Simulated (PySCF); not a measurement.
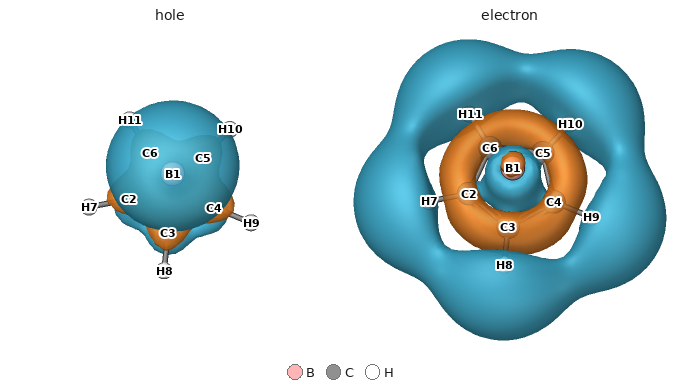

Figure 1: BCp (C5H5B). Leading natural transition orbital pair of S₃ (TDA singlet states); the surfaces enclose about 85 % of each orbital's density.

Computed with PySCF, CAM-B3LYP/def2-SVP, geometry: GFN2-xTB. No frequency check shows the geometry to be a minimum. Without diffuse functions Rydberg states are missing, so the states' numbers hold for this basis only.

Input script:

```python
import numpy as np
from pyscf import gto, scf, dft, tdscf
from pyscf.scf import atom_ks, atom_hf
from scipy.linalg import block_diag

def solve(mol, dm0=None, hcore=None):
    mf = (dft.UKS if mol.spin else dft.RKS)(mol, xc='camb3lyp')
    mf.grids.level = 3
    mf = mf.density_fit(auxbasis='def2-universal-jkfit')
    mf.conv_tol, mf.max_cycle = 1e-8, 80
    if hcore is not None:
        mf.get_hcore = lambda *args: hcore
    mf.kernel(dm0)
    if not mf.converged:
        mf = mf.newton().run(mf.mo_coeff, mf.mo_occ, max_cycle=30)
    assert mf.converged, 'SCF not converged'
    return mf

mol = gto.M(atom='''
B     -0.00011    -0.00016     1.19877
C     -1.18643    -0.15151    -0.17383
C     -0.22240    -1.17515    -0.17468
C      1.04905    -0.57463    -0.17463
C      0.87081     0.82016    -0.17375
C     -0.51091     1.08126    -0.17514
H     -2.25247    -0.28776    -0.15123
H     -0.42225    -2.23113    -0.15285
H      1.99158    -1.09103    -0.15276
H      1.65319     1.55697    -0.15108
H     -0.97022     2.05291    -0.15372
''', basis='def2-svp', charge=0, spin=0, verbose=4)
mf = solve(mol)
td = mf.TDA()
td.nstates, td.singlet, td.conv_tol = 4, True, 1e-5
td.kernel()
td.analyze()
x, y = np.array([p[0] for p in td.xy]), np.array([p[1] + 0 * p[0] for p in td.xy])
f, mu = td.oscillator_strength(), td.transition_dipole()
nto = [td.get_nto(state=i + 1, verbose=4) for i in range(len(td.e))]
# spherically averaged free atoms, for the promolecule
atm = atom_ks.get_atm_nrks(mol, xc='camb3lyp')
pro = block_diag(*[(atm[a[0]][2] * atm[a[0]][3]) @ atm[a[0]][2].T for a in mol._atom])
np.savez('result.npz', e=td.e, f=f, ok=td.converged, w=[n[0] for n in nto], nto=[n[1] for n in nto], x=x, y=y, c=mf.mo_coeff, occ=mf.mo_occ, eps=mf.mo_energy, pro=pro, mu=mu)
```

Launched as:

```sh
OMP_NUM_THREADS=1 python input.py
```

The run took 3.7 min on 1 thread of Arm Neoverse V1 (shared host), peak memory 0.62 GiB.

### Where does the state lie, and where do hole and electron sit?

5.28 eV (235 nm), f = 0.001 (very weak), partly diffuse acceptor orbital, which a basis without diffuse functions describes poorly; the leading pair carries 100 %; hole on B1 (77 %), electron on H7, H8, H9, H10 and H11 (12 % each) and C2, C3, C4, C5 and C6 (7 % each) (atom shares of so diffuse an orbital are rough); their centroids lie 1.6 Å apart. In canonical orbitals it is mainly HOMO → LUMO+2 (99 %). The HOMO–LUMO gap is 7.55 eV.
